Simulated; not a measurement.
# Geometry relaxation of InPH₄O

InPH₄O, computed with RKS PBE0-D4/def2-SVP.

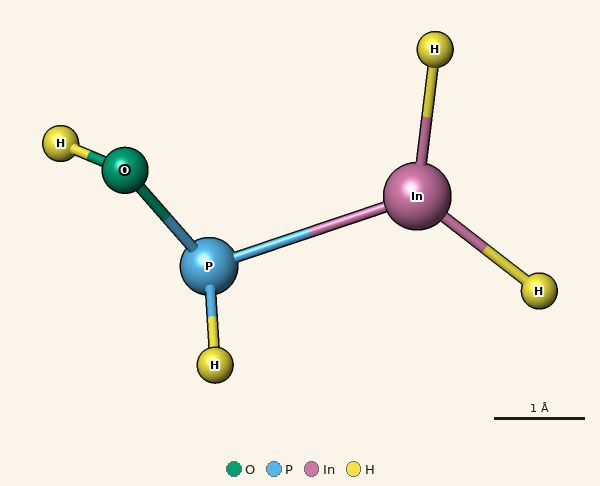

**Figure 1.** The structure as given in the input (ball-and-stick view, seen at a tilt). Sticks mark near contacts.

Results in brief

| quantity | value |
| --- | --- |
| outcome | converged |
| total energy | −16563.8359 eV |
| mean-field energy | −16563.7231 eV |
| largest force (length of the vector) at the end | 0.001 eV/Å |
| hardware | 1 thread of Arm Neoverse V2, 24 GiB of memory available, shared host |
| wall time | 26 s |
| peak memory | 0.16 GiB |

The input
```yaml
crystal:
  periodic: [false, false, false]
  atoms:
    - { symbol: O, position_ang: [-1.885187, 0.057112, 0.123528] }
    - { symbol: P, position_ang: [-0.651864, -0.412325, -0.963643] }
    - { symbol: In, position_ang: [1.403134, 0.351842, 0.33716] }
    - { symbol: H, position_ang: [-2.583696, 0.468933, -0.418175] }
    - { symbol: H, position_ang: [-0.474206, -1.78432, -0.531147] }
    - { symbol: H, position_ang: [1.217567, 1.645183, 1.500414] }
    - { symbol: H, position_ang: [2.974253, -0.326425, -0.048137] }
basis:
  gaussian: { orbitals: def2-SVP }
hamiltonian:
  xc: pbe0
  dispersion: d4
output:
  forces: true
relax:
  f_tol: 0.003
  max_steps: 120
```

Launch command:
```bash
dft run input.yaml --threads 1 --pin off --max-ram 2560MiB --backend cpu --events-out ev --progress --plain --runs-dir out
```

The program's output
```
The last accepted step is kept in [file] (removed where the run ends without a failure and the disk answers)
Engine: dft, aarch64-unknown-linux-gnu
Functional definition: PBE0
  parameter a = 0.25
  parameter kappa = 0.804
  parameter beta = 0.06672455060314922
  exchange = (1 - a)*pbe_x(kappa = kappa, mu = beta*pi^2/3) + a*exact_x
  correlation = pbe_c(beta = beta)
899 factors; integrals over basis functions are off by at most 3.5e-4 eV
mean field evaluation 1: about -16560.4282 eV, gradient 4.2e1 eV
mean field evaluation 2: about -16553.3818 eV, gradient 7.3e1 eV
mean field evaluation 4: about -16563.6953 eV, gradient 1.7e0 eV
mean field evaluation 8: about -16563.7037 eV, gradient 9.0e-2 eV
mean field -16563.70373148 eV, -608.7048848504 hartree, gradient 5.9e-5 eV, S^2 0.000000; 0 other end points of the search recorded, 0 dependent functions left out
the calculation of the forces begins
reference -16563.70376562 eV, -608.7048861050 hartree; 24, 24 occupied and 54, 54 virtual orbitals, 899 factors
relax step   1: F+E_penalty+E_count = -16563.81568808 eV  Δ(F+E_penalty+E_count) = +0.000e0 eV  max|allowed force component| = 6.608e-1 eV/Å  Δτ_max = 0.0000 Å  (24 SCF iters, accepted)
these checks for a lower state are left out or cut short: starts, cluster_reference, orbital_swaps, neighbouring_geometries, increment
899 factors; integrals over basis functions are off by at most 3.4e-4 eV
mean field evaluation 16: about -16563.6769 eV, gradient 3.9e0 eV
mean field -16563.71175210 eV, -608.7051796027 hartree, gradient 5.3e-5 eV, S^2 0.000000; 0 other end points of the search recorded, 0 dependent functions left out
the calculation of the forces begins
reference -16563.71178628 eV, -608.7051808587 hartree; 24, 24 occupied and 54, 54 virtual orbitals, 899 factors
relax step   2: F+E_penalty+E_count = -16563.82509294 eV  Δ(F+E_penalty+E_count) = -9.405e-3 eV  max|allowed force component| = 4.324e-1 eV/Å  Δτ_max = 0.0710 Å  (23 SCF iters, accepted)
these checks for a lower state are left out or cut short: starts, cluster_reference, orbital_swaps, neighbouring_geometries, increment
899 factors; integrals over basis functions are off by at most 3.4e-4 eV
mean field -16563.71871665 eV, -608.7054355450 hartree, gradient 3.2e-5 eV, S^2 0.000000; 0 other end points of the search recorded, 0 dependent functions left out
the calculation of the forces begins
reference -16563.71875079 eV, -608.7054367998 hartree; 24, 24 occupied and 54, 54 virtual orbitals, 899 factors
relax step   3: F+E_penalty+E_count = -16563.83154137 eV  Δ(F+E_penalty+E_count) = -6.448e-3 eV  max|allowed force component| = 3.400e-1 eV/Å  Δτ_max = 0.0406 Å  (24 SCF iters, accepted)
these checks for a lower state are left out or cut short: starts, cluster_reference, orbital_swaps, neighbouring_geometries, increment
899 factors; integrals over basis functions are off by at most 3.3e-4 eV
mean field -16563.71960057 eV, -608.7054680285 hartree, gradient 3.0e-5 eV, S^2 0.000000; 0 other end points of the search recorded, 0 dependent functions left out
the calculation of the forces begins
reference -16563.71963469 eV, -608.7054692826 hartree; 24, 24 occupied and 54, 54 virtual orbitals, 899 factors
relax step   4: F+E_penalty+E_count = -16563.83267303 eV  Δ(F+E_penalty+E_count) = -1.132e-3 eV  max|allowed force component| = 1.991e-1 eV/Å  Δτ_max = 0.0229 Å  (24 SCF iters, accepted)
these checks for a lower state are left out or cut short: starts, cluster_reference, orbital_swaps, neighbouring_geometries, increment
899 factors; integrals over basis functions are off by at most 3.4e-4 eV
mean field evaluation 32: about -16563.7221 eV, gradient 2.7e-3 eV
mean field -16563.72201582 eV, -608.7055567874 hartree, gradient 3.0e-5 eV, S^2 0.000000; 0 other end points of the search recorded, 0 dependent functions left out
the calculation of the forces begins
reference -16563.72204997 eV, -608.7055580423 hartree; 24, 24 occupied and 54, 54 virtual orbitals, 899 factors
relax step   5: F+E_penalty+E_count = -16563.83484935 eV  Δ(F+E_penalty+E_count) = -2.176e-3 eV  max|allowed force component| = 1.275e-1 eV/Å  Δτ_max = 0.0202 Å  (24 SCF iters, accepted)
these checks for a lower state are left out or cut short: starts, cluster_reference, orbital_swaps, neighbouring_geometries, increment
899 factors; integrals over basis functions are off by at most 3.4e-4 eV
mean field -16563.72272510 eV, -608.7055828531 hartree, gradient 3.1e-5 eV, S^2 0.000000; 0 other end points of the search recorded, 0 dependent functions left out
the calculation of the forces begins
reference -16563.72275927 eV, -608.7055841087 hartree; 24, 24 occupied and 54, 54 virtual orbitals, 899 factors
relax step   6: F+E_penalty+E_count = -16563.83561846 eV  Δ(F+E_penalty+E_count) = -7.691e-4 eV  max|allowed force component| = 2.691e-2 eV/Å  Δτ_max = 0.0253 Å  (24 SCF iters, accepted)
these checks for a lower state are left out or cut short: starts, cluster_reference, orbital_swaps, neighbouring_geometries, increment
899 factors; integrals over basis functions are off by at most 3.4e-4 eV
mean field -16563.72299539 eV, -608.7055927858 hartree, gradient 2.9e-5 eV, S^2 0.000000; 0 other end points of the search recorded, 0 dependent functions left out
the calculation of the forces begins
reference -16563.72302957 eV, -608.7055940422 hartree; 24, 24 occupied and 54, 54 virtual orbitals, 899 factors
relax step   7: F+E_penalty+E_count = -16563.83578158 eV  Δ(F+E_penalty+E_count) = -1.631e-4 eV  max|allowed force component| = 1.205e-2 eV/Å  Δτ_max = 0.0188 Å  (24 SCF iters, accepted)
these checks for a lower state are left out or cut short: starts, cluster_reference, orbital_swaps, neighbouring_geometries, increment
899 factors; integrals over basis functions are off by at most 3.4e-4 eV
mean field -16563.72302399 eV, -608.7055938368 hartree, gradient 8.9e-6 eV, S^2 0.000000; 0 other end points of the search recorded, 0 dependent functions left out
the calculation of the forces begins
reference -16563.72305818 eV, -608.7055950934 hartree; 24, 24 occupied and 54, 54 virtual orbitals, 899 factors
relax step   8: F+E_penalty+E_count = -16563.83581240 eV  Δ(F+E_penalty+E_count) = -3.082e-5 eV  max|allowed force component| = 3.222e-3 eV/Å  Δτ_max = 0.0085 Å  (23 SCF iters, accepted)
these checks for a lower state are left out or cut short: starts, cluster_reference, orbital_swaps, neighbouring_geometries, increment
899 factors; integrals over basis functions are off by at most 3.4e-4 eV
mean field -16563.72302414 eV, -608.7055938426 hartree, gradient 3.4e-5 eV, S^2 0.000000; 0 other end points of the search recorded, 0 dependent functions left out
the calculation of the forces begins
reference -16563.72305834 eV, -608.7055950993 hartree; 24, 24 occupied and 54, 54 virtual orbitals, 899 factors
relax step   9: F+E_penalty+E_count = -16563.83581628 eV  Δ(F+E_penalty+E_count) = -3.883e-6 eV  max|allowed force component| = 1.386e-3 eV/Å  Δτ_max = 0.0014 Å  (18 SCF iters, accepted)
899 factors; integrals over basis functions are off by at most 3.4e-4 eV
mean field evaluation 64: about -16563.7224 eV, gradient 4.3e-1 eV
```

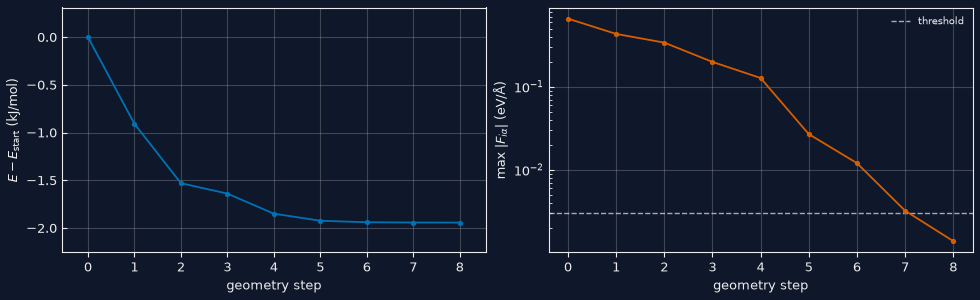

**Figure 2.** Progress of the relaxation, step by step (the first geometry is step 0 here and step 1 in the log).

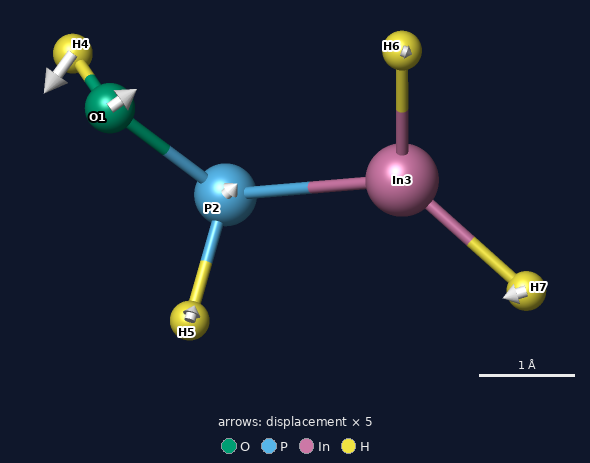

**Figure 3.** The starting structure with the displacements as white arrows, magnified 5 times (ball-and-stick view, seen at a tilt). The two geometries are laid on each other by the best rigid fit. The largest move after the best rigid fit is that of H4, 0.10 Å. By element the largest moves are H 0.10 Å, O 0.07 Å, P 0.04 Å, In 0.01 Å. Distances before and after: P2–In3 2.549 → 2.521 Å, O1–P2 1.710 → 1.688 Å, In3–H6 1.749 → 1.731 Å, In3–H7 1.754 → 1.737 Å. After 8 geometry steps the energy has fallen by 1.94 kJ/mol. The largest force component goes from 0.66 to 0.0014 eV/Å. (Atoms are counted from 1 in the order of the input.)

```
mean field -16563.72302414 eV, -608.7055938426 hartree, gradient 3.4e-5 eV, S^2 0.000000; 1 other end points of the search recorded, 0 dependent functions left out
the calculation of the forces begins
reference -16563.72305834 eV, -608.7055950993 hartree; 24, 24 occupied and 54, 54 virtual orbitals, 899 factors
Total energy: -16563.83585048 eV, -608.7097401339 hartree
Atom 0 at    -1.846149     0.114193     0.111025 Å, force     0.000455     0.000114    -0.000047 eV/Å
Atom 1 at    -0.633126    -0.381492    -0.952811 Å, force    -0.000870    -0.000724    -0.000304 eV/Å
Atom 2 at     1.398007     0.361341     0.342247 Å, force    -0.000150     0.001386     0.000196 eV/Å
Atom 3 at    -2.613554     0.368367    -0.413053 Å, force     0.000308    -0.000144    -0.000070 eV/Å
Atom 4 at    -0.477447    -1.750404    -0.541924 Å, force     0.000035     0.000108    -0.000057 eV/Å
Atom 5 at     1.239272     1.645066     1.492988 Å, force     0.000452    -0.000508     0.000136 eV/Å
Atom 6 at     2.932999    -0.357071    -0.038473 Å, force    -0.000231    -0.000232     0.000145 eV/Å
Dipole moment:    -0.074179    -0.000686    -0.110817 e Å
```

Trajectory as extended XYZ (Å, eV, eV/Å), 9 frames, from step=1 to step=9
```
7
Properties=species:S:1:pos:R:3:forces:R:3 step=1 energy=-16563.81569
O    -1.8852    0.0571    0.1235   -0.0247   0.1290  -0.6608
P    -0.6519   -0.4123   -0.9636   -0.1259  -0.1013   0.4944
In    1.4031    0.3518    0.3372   -0.0140   0.0620  -0.0170
H    -2.5837    0.4689   -0.4182    0.3814  -0.2562   0.3497
H    -0.4742   -1.7843   -0.5311   -0.0665   0.2562  -0.0958
H     1.2176    1.6452    1.5004    0.0233  -0.1452  -0.1143
H     2.9743   -0.3264   -0.0481   -0.1737   0.0553   0.0438
7
Properties=species:S:1:pos:R:3:forces:R:3 step=2 energy=-16563.82509
O    -1.8223    0.0887    0.1328   -0.0927   0.0408  -0.4324
P    -0.6296   -0.4181   -0.9716   -0.2035   0.0225   0.2554
In    1.3728    0.3689    0.3266    0.0581  -0.0670  -0.0103
H    -2.5508    0.4444   -0.3974    0.1342  -0.1046   0.2068
H    -0.4803   -1.7839   -0.5410    0.0214   0.0807  -0.0308
H     1.1988    1.6311    1.4884   -0.0356   0.0616   0.0297
H     2.9114   -0.3310   -0.0378    0.1181  -0.0339  -0.0185
7
Properties=species:S:1:pos:R:3:forces:R:3 step=3 energy=-16563.83154
O    -1.8539    0.0880    0.1242    0.0947   0.0014  -0.3400
P    -0.6327   -0.4011   -0.9562   -0.2289   0.0163   0.2129
In    1.3943    0.3617    0.3293    0.0054  -0.0296   0.0171
H    -2.5816    0.4254   -0.4156    0.0948  -0.0625   0.1313
H    -0.4777   -1.7658   -0.5298    0.0093   0.0406  -0.0309
H     1.2131    1.6271    1.4913   -0.0025   0.0429   0.0232
H     2.9384   -0.3352   -0.0433    0.0273  -0.0091  -0.0137
7
Properties=species:S:1:pos:R:3:forces:R:3 step=4 energy=-16563.83267
O    -1.8396    0.1046    0.1220    0.1991  -0.0745  -0.1265
P    -0.6263   -0.3964   -0.9548   -0.1568  -0.0015   0.1462
In    1.3976    0.3665    0.3355   -0.0393  -0.0533  -0.0107
H    -2.5809    0.4091   -0.4101   -0.0874   0.0197  -0.0183
H    -0.4736   -1.7643   -0.5320    0.0015   0.0633  -0.0208
H     1.1973    1.6322    1.4923    0.0238   0.0406   0.0249
H     2.9256   -0.3516   -0.0529    0.0591   0.0058   0.0052
7
Properties=species:S:1:pos:R:3:forces:R:3 step=5 energy=-16563.83485
O    -1.8459    0.1092    0.1170    0.1275  -0.0469  -0.0841
P    -0.6334   -0.3929   -0.9538   -0.0578   0.0204   0.1001
In    1.4007    0.3605    0.3371   -0.0365  -0.0202  -0.0143
H    -2.5953    0.3956   -0.4150   -0.0548   0.0135  -0.0033
H    -0.4784   -1.7588   -0.5314   -0.0034   0.0175  -0.0089
H     1.2136    1.6330    1.4945    0.0161   0.0099   0.0055
H     2.9387   -0.3466   -0.0484    0.0088   0.0058   0.0050
7
Properties=species:S:1:pos:R:3:forces:R:3 step=6 energy=-16563.83562
O    -1.8385    0.1193    0.1104   -0.0081  -0.0002   0.0118
P    -0.6323   -0.3872   -0.9564   -0.0269   0.0112  -0.0107
In    1.3968    0.3580    0.3369    0.0265   0.0059   0.0134
H    -2.6098    0.3768   -0.4065    0.0205  -0.0104  -0.0124
H    -0.4797   -1.7538   -0.5379   -0.0013  -0.0073   0.0018
H     1.2243    1.6377    1.4914    0.0052  -0.0050  -0.0061
H     2.9392   -0.3508   -0.0379   -0.0158   0.0058   0.0022
7
Properties=species:S:1:pos:R:3:forces:R:3 step=7 energy=-16563.83578
O    -1.8468    0.1086    0.1137   -0.0047   0.0058  -0.0012
P    -0.6347   -0.3791   -0.9547    0.0120  -0.0109   0.0033
In    1.3975    0.3625    0.3409    0.0008  -0.0051  -0.0027
H    -2.6129    0.3700   -0.4088   -0.0016  -0.0004   0.0032
H    -0.4742   -1.7487   -0.5474   -0.0026   0.0042  -0.0045
H     1.2391    1.6488    1.4884    0.0003   0.0035   0.0031
H     2.9319   -0.3622   -0.0321   -0.0042   0.0029  -0.0011
7
Properties=species:S:1:pos:R:3:forces:R:3 step=8 energy=-16563.83581
O    -1.8455    0.1146    0.1110    0.0009  -0.0010   0.0006
P    -0.6333   -0.3823   -0.9532    0.0008   0.0019   0.0011
In    1.3981    0.3617    0.3417   -0.0030  -0.0005   0.0026
H    -2.6131    0.3689   -0.4126   -0.0012   0.0003  -0.0012
H    -0.4785   -1.7513   -0.5421    0.0016   0.0016   0.0009
H     1.2388    1.6448    1.4934    0.0002  -0.0023  -0.0032
H     2.9334   -0.3564   -0.0381    0.0006   0.0000  -0.0008
7
Properties=species:S:1:pos:R:3:forces:R:3 step=9 energy=-16563.83582
O    -1.8461    0.1142    0.1110    0.0005   0.0001   0.0000
P    -0.6331   -0.3815   -0.9528   -0.0009  -0.0007  -0.0003
In    1.3980    0.3613    0.3422   -0.0001   0.0014   0.0002
H    -2.6136    0.3684   -0.4131    0.0003  -0.0001  -0.0001
H    -0.4774   -1.7504   -0.5419    0.0000   0.0001  -0.0001
H     1.2393    1.6451    1.4930    0.0005  -0.0005   0.0001
H     2.9330   -0.3571   -0.0385   -0.0002  -0.0002   0.0001
```
